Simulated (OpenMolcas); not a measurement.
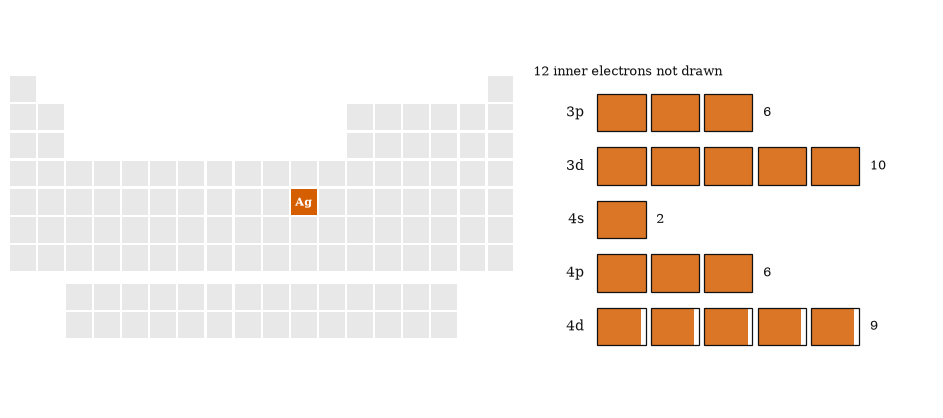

**Figure 1.** Left, the place of silver in the periodic table; right, the outer shells of the leading configuration of the lowest level: a box for each of the 2l + 1 orbitals, shaded by the share of the shell that is filled, with the electron count at the right.

# Ag²⁺ complex: multiconfigurational calculation

Ag²⁺ with 6 ligands (O; octahedron, 2.32 Å), embedded in MgO by model potentials and point charges, whose field is part of the energies. Computed at this level: state-averaged SS-CASPT2, IPEA shift 0.25, imaginary shift 0.1 hartree, closed shells 4s 4p of the metal and the valence shells of the ligands correlated, active space 9 electrons in the shell 4d, basis ANO-RCC-VTZP on the metal and ANO-RCC-VDZP on the ligands, DKH2 scalar Hamiltonian, spin-orbit coupling by RASSI with atomic mean-field integrals (OpenMolcas).

## Input
```
&GATEWAY
Basis set
Ag.ANO-RCC-VTZP.
Ag1 0.0 0.0 0.0 Angstrom
End of basis
Basis set
O.ANO-RCC-VDZP.
L1 2.320000 0.000000 0.000000 Angstrom
L2 0.000000 2.320000 0.000000 Angstrom
L3 0.000000 0.000000 2.320000 Angstrom
End of basis
Basis set
Mg.EMB-AIMP.Pascual.10s4p.1s1p.ECP.MgO.
PseudoCharge
* 3 symmetry-unique lattice sites within 7.6 angstrom
End of basis
Basis set
Mg.EMB-AIMP.Pascual.0s.0s.ECP.MgO.
PseudoCharge
* 40 symmetry-unique lattice sites within 7.6 angstrom
End of basis
Basis set
O.EMB-AIMP.Pascual.0s.0s.ECP.MgO.
PseudoCharge
* 55 symmetry-unique lattice sites within 7.6 angstrom
End of basis
Symmetry
XYZ
AngMom=0.0 0.0 0.0
AMFI
RICD
XField
997 Angstrom 0
* Evjen-weighted lattice charges
&SEWARD
&RASSCF
FileOrb=start.orb
Symmetry=1
Spin=2
nActEl=9 0 0
Inactive=24 24
Ras2=5 0
CIRoot=5 5 1
SDav=5
CIMx=300
Iter=150 100
PrWF=0.3
OrbListing=Nothing
MaxOrb=0
LevShft=1.0
>>> COPY $Project.JobIph JOB001
&RASSI
NrOfJobIphs=1 5
1 2 3 4 5
IphNames
JOB001
EJob
SpinOrbit
DIPRint=1.0
SOCoupling=1000.0
Subsets=2
Property=9
'ANGMOM' 1 'ANGMOM' 2 'ANGMOM' 3 'MLTPL  1' 1 'MLTPL  1' 2 'MLTPL  1' 3
'AMFI' 1 'AMFI' 2 'AMFI' 3
SOProperty=3
'ANGMOM' 1 'ANGMOM' 2 'ANGMOM' 3
>>> COPY JOB001 $Project.JobIph
&CASPT2
Multistate=5 1 2 3 4 5
NoMult
Frozen=11 9
IPEA=0.25
Imaginary=0.1
MaxIter=60
WThr=0.0 0.3 0.05
PrWF=0.5
NoMix
```

The file start.orb holds starting orbitals from an earlier step. A driver script formed the levels outside the program, from RASSI's spin-orbit matrix and the CASPT2 energies (for multi-state variants, the effective Hamiltonian), averaged over the components of each term or state. The log and the time are those of the CASPT2 step.

Run as:
```bash
OMP_NUM_THREADS=1 MOLCAS_MEM=2457 MOLCAS_PROJECT=a pymolcas a.inp > a.log  # once for each step of the input, in one work folder
```

## Log (extracts)
```
--- CASPT2 ---
Orbital specifications:
      -----------------------

      Symmetry species                           1   2
                                                ag  au
      Frozen orbitals                           11   9
      Inactive orbitals                         13  15
      Active orbitals                            5   0
      Secondary orbitals                        61  62
      Deleted orbitals                           0   0
      Number of basis functions                 90  86
Type of calculation                        SS-CASPT2
      Fock operator                              state-specific
      IPEA shift                                 0.25
      Real shift                                 0.00
      Imaginary shift                            0.10
      The input orbitals will be transformed to quasi-canonical
Reference energy:       -5770.9571776838
      E2 (Non-variational):      -1.7989595985
      Shift correction:          -0.0014104319
      E2 (Variational):          -1.8003700304
      Total energy:           -5772.7575477142
      Residual norm:              0.0000001793
      Reference weight:           0.69059
      Contributions to the CASPT2 correlation energy
      Active & Virtual Only:         -0.1908393416
      One Inactive Excited:          -0.3950861203
      Two Inactive Excited:          -1.2130341367
Reference energy:       -5770.9571776837
      E2 (Non-variational):      -1.7989305272
      Shift correction:          -0.0014090669
      E2 (Variational):          -1.8003395940
      Total energy:           -5772.7575172777
      Residual norm:              0.0000001740
      Reference weight:           0.69062
      Contributions to the CASPT2 correlation energy
      Active & Virtual Only:         -0.1908141181
      One Inactive Excited:          -0.3950866773
      Two Inactive Excited:          -1.2130297317
::    CASPT2 Root  1     Total energy:  -5772.75754771
::    CASPT2 Root  2     Total energy:  -5772.75751728
::    CASPT2 Root  3     Total energy:  -5772.66685551
::    CASPT2 Root  4     Total energy:  -5772.66708130
::    CASPT2 Root  5     Total energy:  -5772.66581492
```

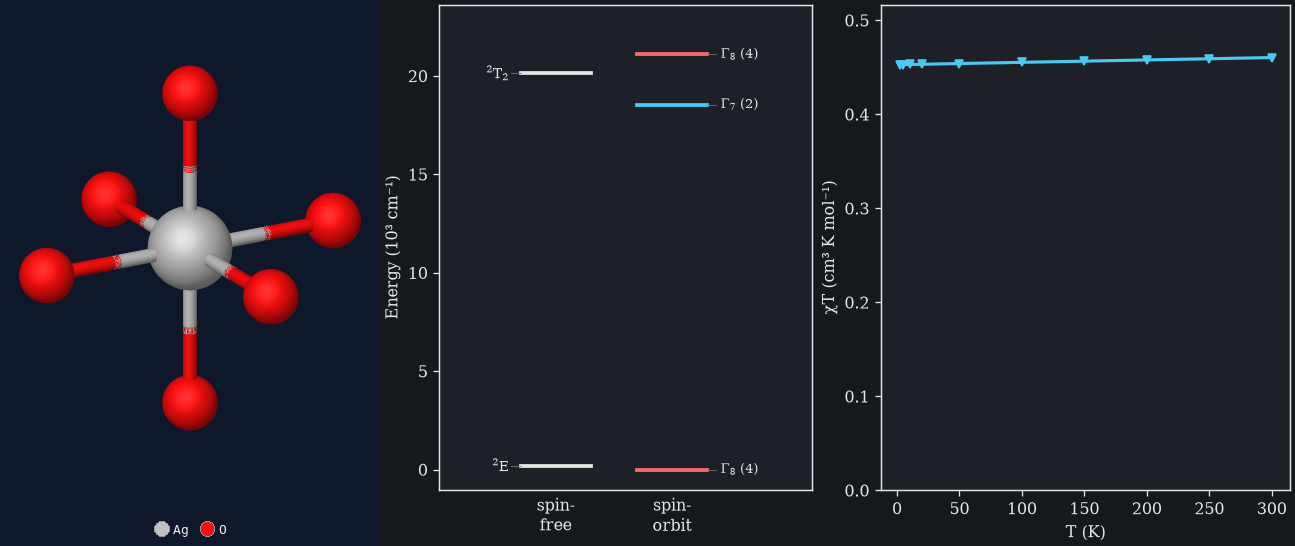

**Figure 2.** Ag²⁺ (4d⁹) as a dopant in MgO, a cluster with its 6 nearest O²⁻ at 2.320 Å (octahedron) embedded in model potentials and point charges; the geometry was set, not optimised, and its levels and susceptibility. Labels give the representation in O, Td, D4 or D3 as the site allows (double group for half-integer spin) where it could be assigned and, in brackets, the degeneracy; spin-free states, where drawn, share the zero of the spin-orbit levels. Powder susceptibility by Van Vleck's formula. The ground level is Γ₈, 4-fold degenerate, 100 % from states of spin multiplicity 2. The next level lies at 18,500 cm⁻¹ (Γ₇). The lowest spin-free state is ²E; of the same spin there follows at 20,000 cm⁻¹ (²T₂) above it. A ligand-field fit to the spin-free states gives |10Dq| = 20,000 cm⁻¹. χT is 0.453 cm³ K mol⁻¹ at 2 K and 0.460 at 300 K, an effective moment of 1.92 μB.

## Key numbers

- outcome: converged; degenerate states are split by up to 278 cm⁻¹
- energy of the lowest spin-free term: −5772.75753 hartree
- energy of the lowest spin-orbit level: −5772.75829 hartree
- CASPT2 correlation energy: −1.8004 hartree
- largest spread among components of a term: 277.9 cm⁻¹
- lowest reference weight: 0.691
- hardware: 1 thread of Arm Neoverse V2, 24 GiB of memory available, shared host
- wall time: 26 s
- peak memory: 0.4 GiB

## Remarks

The components of ²T2, which symmetry makes degenerate, are split by 278 cm⁻¹ in CASPT2. This is an artefact; the levels of such states rest on averages and are uncertain by about as much. To bear in mind: orbital doublet at a regular site, Jahn-Teller distortion not allowed for; the geometry is set by hand, with no relaxation.
